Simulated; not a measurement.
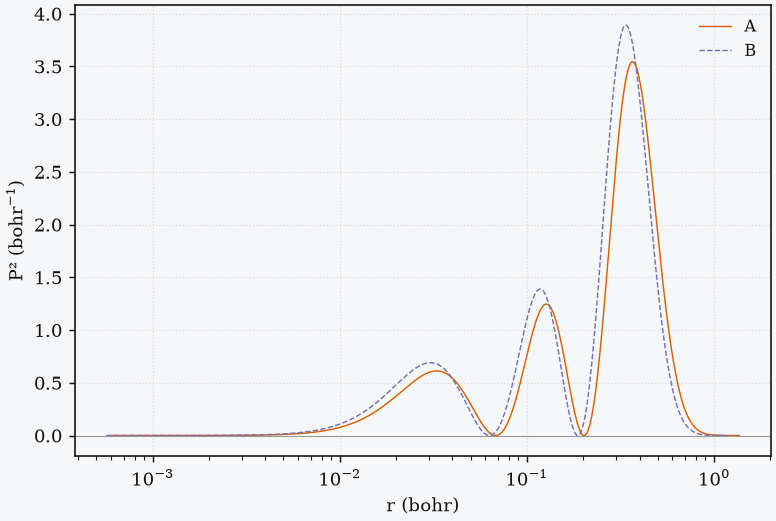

Two nuclei with the same 59 electrons, [Kr] 4d10 4f13 (high spin), were computed: Ac³⁰⁺; Po²⁵⁺. All numbers are computed, not measured: scalar-relativistic Kohn-Sham, LDA (Slater exchange, Perdew-Wang correlation), spin-polarised, spherical densities, finite nucleus (the in-house radial solver).

The plot shows P² of the 4p up orbital in both runs (large components where relativistic).

Assign A and B.

A is Po²⁵⁺ (⟨r⟩ = 0.390 bohr, eigenvalue −1363 eV); B is Ac³⁰⁺ (⟨r⟩ = 0.356 bohr, eigenvalue −1759 eV). The larger nuclear charge pulls the orbital in.

Run times: two timed runs behind this took 0.26 s of wall time each, on one thread (processor not recorded).
